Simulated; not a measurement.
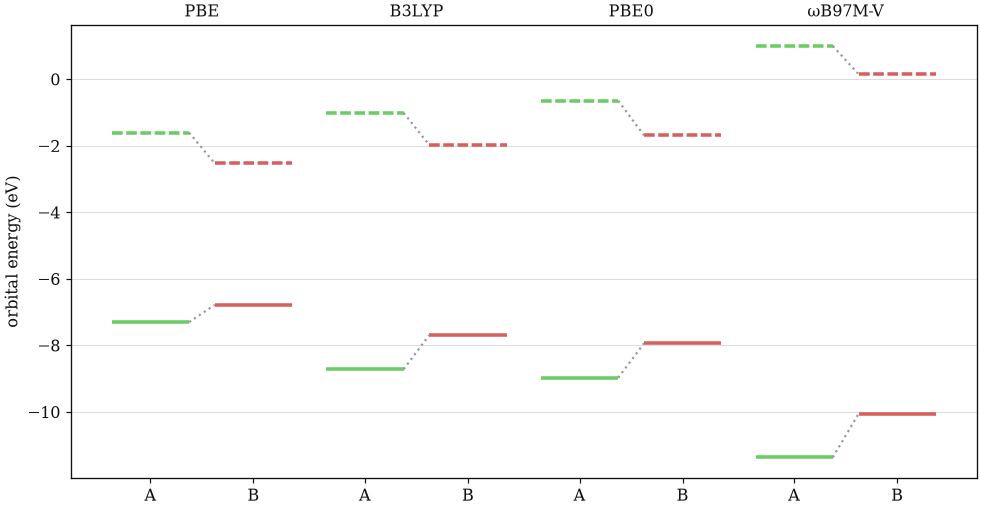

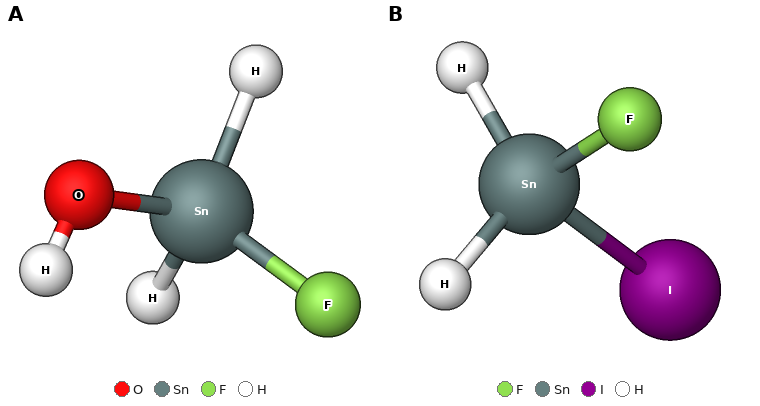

One change: A, SnH₃OF (SMILES [OH][SnH2][F]), becomes B, SnH₂IF (SMILES [F][SnH2][I]). OH on Sn is replaced by I. HOMO (solid) and LUMO (dashed) computed in def2-TZVPP at PBE0-D4/def2-TZVP geometries, both minima by their frequencies, gas phase. Empty levels above zero depend strongly on the basis.

> What does the change do to HOMO and LUMO?

PBE: the HOMO rises by 0.52 eV, the LUMO falls by 0.93 eV, and the separation goes from 5.69 to 4.25 eV. B3LYP: the HOMO rises by 1.03 eV, the LUMO falls by 0.97 eV, and the separation goes from 7.70 to 5.71 eV. PBE0: the HOMO rises by 1.03 eV, the LUMO falls by 1.04 eV, and the separation goes from 8.32 to 6.25 eV. ωB97M-V: the HOMO rises by 1.31 eV, the LUMO falls by 0.85 eV, and the separation goes from 12.36 to 10.21 eV.

> Do the functionals agree on the effect?

They agree on the direction for both levels; the HOMO shift lies between 0.52 and 1.31 eV and the LUMO shift between −1.04 and −0.85 eV, while the separations themselves differ by up to 6.7 eV between functionals.

Note: core potentials past krypton; spin-orbit coupling is left out, and with Sn and I it can shift these values.
